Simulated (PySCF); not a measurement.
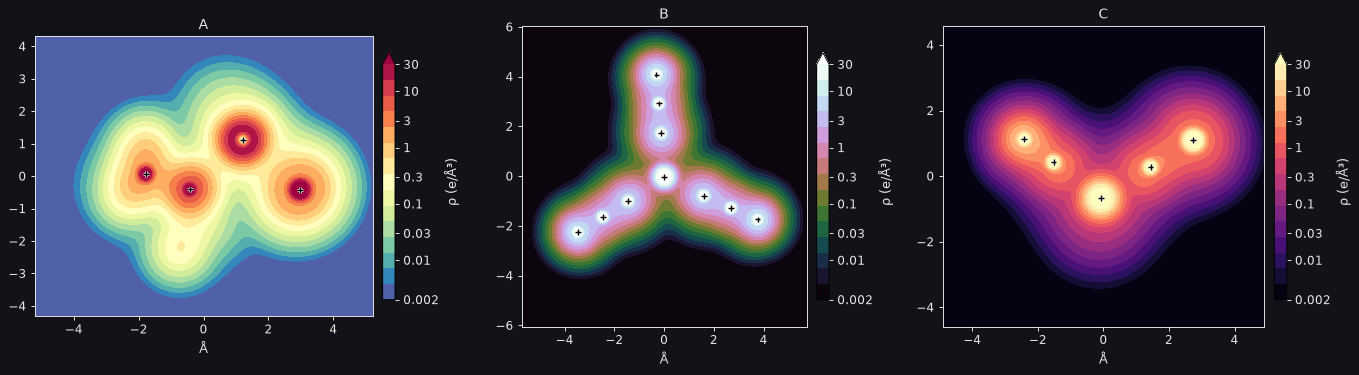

The total electron density of 3 systems, each on a plane through atoms (crosses mark nuclei in the plane).

Theory: wB97X-D/def2-SVPD, SCF density, gas phase (PySCF 2.14.0).

System 1: C$_{4}$NiO$_{3}$S (SMILES [O+]#[C-]->[Ni](<-[C-]#[O+])(<-[C-]#[O+])<-[C-]#[S+]), the plane of atoms C2, Ni1 and C8. Geometry: PBE0-D3(BJ)/def2-SVP.

```xyz
9

Ni    0.0015   -0.0104   -0.0273
C    -0.0234    0.0045    1.7592
S    -0.0273    0.0155    3.3013
C     1.7192   -0.0241   -0.6148
O     2.8046   -0.0281   -0.9553
C    -0.8141    1.4715   -0.6911
O    -1.3181    2.4113   -1.0874
C    -0.8425   -1.4871   -0.6656
O    -1.3672   -2.4226   -1.0446
```

System 2: C$_{3}$AlN$_{3}$O$_{3}$ (SMILES O=C=[N][Al]([N]=C=O)[N]=C=O), the molecular plane. Geometry: PBE0-D3(BJ)/def2-SVP.

```xyz
10

Al   -0.0150   -0.0111    0.0025
N     1.7397   -0.0313   -0.0520
C     2.9412   -0.0352   -0.0787
O     4.1064   -0.0399   -0.1053
N    -0.8699    1.5218   -0.0097
C    -1.4157    2.5926   -0.0233
O    -1.9460    3.6303   -0.0362
N    -0.9053   -1.5224    0.0682
C    -1.4775   -2.5789    0.1023
O    -2.0333   -3.6026    0.1365
```

System 3: C$_{4}$H$_{8}$Cl$_{3}$InO (In(THF)Cl3), the plane of atoms In1, O2 and C3. Geometry: PBE0-D3(BJ)/def2-SVP; core potentials replace the inner electrons of In.

```xyz
17

In    0.3430    0.3145   -2.4207
O     0.5254    0.7503   -0.2296
C     1.2147   -0.2141    0.5817
C     0.1132   -1.1037    1.1538
C    -1.1622   -0.2374    1.0628
C    -0.6751    1.0870    0.4851
H     1.7565    0.3414    1.3644
H     1.9491   -0.7209   -0.0592
H    -0.0014   -2.0083    0.5416
H     0.3487   -1.4131    2.1811
H    -1.8856   -0.7045    0.3806
H    -1.6528   -0.0914    2.0346
H    -1.3547    1.5759   -0.2260
H    -0.4005    1.8134    1.2674
Cl    2.6214    0.0493   -2.8855
Cl   -0.8757    2.2444   -2.9424
Cl   -0.8923   -1.6833   -2.2295
```

Q: Which map belongs to which system?

A: Panel A is system 3, C$_{4}$H$_{8}$Cl$_{3}$InO: the plane holds In, O, C and Cl. C–O (1.44 Å): ρ at the midpoint is about 1.9 e/Å³, with its minimum of 1.6 e/Å³ about 0.5 Å from C. Panel B is system 2, C$_{3}$AlN$_{3}$O$_{3}$: the plane holds Al, N, C and O. C–O (1.17 Å): ρ at the midpoint is about 3.6 e/Å³. Panel C is system 1, C$_{4}$NiO$_{3}$S: the plane holds Ni, C, S and O. C–O (1.14 Å): the density is about 4 e/Å³ at the midpoint.

Time and hardware: 3 timed runs behind this (TDDFT wB97X-D/def2-SVPD; inputs of 9 to 17 atoms) took 77 s to 3.2 min of wall time each, on one thread of Arm Neoverse V1 or Arm Neoverse V2. The hosts were shared with other jobs.
